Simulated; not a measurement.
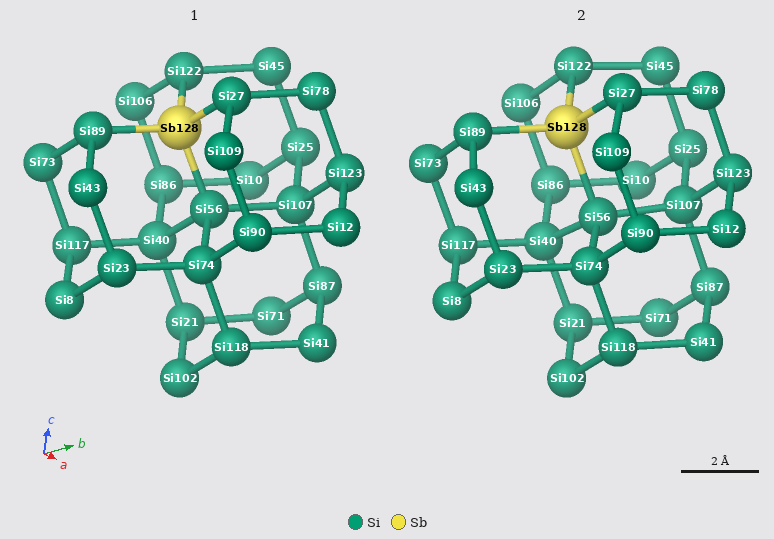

Two geometries of a defect cell of composition Si₁₂₇Sb (cell charge −1), drawn at one scale. One is the start of a relaxation, the other its converged end. The picture is a ball-and-stick view of the atoms within 5.0 Å of the atom that moves most (axes of the cell of the calculation (origin shifted)), seen slightly off an axis.

Level of theory: DFT, PBEsol, PAW, plane waves. (plane-wave cutoff 420 eV; k-point mesh 1 × 1 × 1; mesh shifted by (0.25, 0.25, 0.25); collinear spin; atoms relaxed in a fixed cell; force threshold 0.03 eV/Å; at most 80 steps)

Which geometry has the lower energy?

Answer. Structure 2 is the relaxed one. The atoms of the start lie slightly off their symmetric places, so part of the fall in energy undoes that. After 3 geometry steps the energy has fallen by 2.058 eV per cell of the calculation. Largest force component: 2.2 eV/Å at the start, 0.0085 eV/Å at the end. The largest move is that of Si56, 0.22 Å roughly along [0 1 −3]. Largest moves by element: Si 0.22 Å, Sb 0.03 Å. The cell stays as it was. Among the contacts that change: Si56–Sb128 2.345 → 2.567 Å, Si27–Sb128 2.358 → 2.578 Å, Si89–Sb128 2.358 → 2.567 Å, Si122–Sb128 2.392 → 2.567 Å. Bond angles that change, for instance: Si107–Si56–Sb128 110.6° → 105.0°, Si56–Si74–Si118 109.7° → 104.1°, Si21–Si40–Si56 109.2° → 103.6°. The program noted that the starting moments weren't kept.

Limits of the set-up: the cell is charged, on a uniform background, and energies carry no finite-size correction.

The PBEsol relaxation behind this (128 atoms in its input) needed 8.2 s on one NVIDIA GB200 GPU, with 8 threads of Arm Neoverse V2. Launch command: `dft run in.yaml --threads 8 --pin off --max-ram 118750MiB --runs-dir r --events-out ev --progress --plain --backend cuda --devices 0, --max-vram 170GiB`. The host was shared with other jobs. The program was a development build.
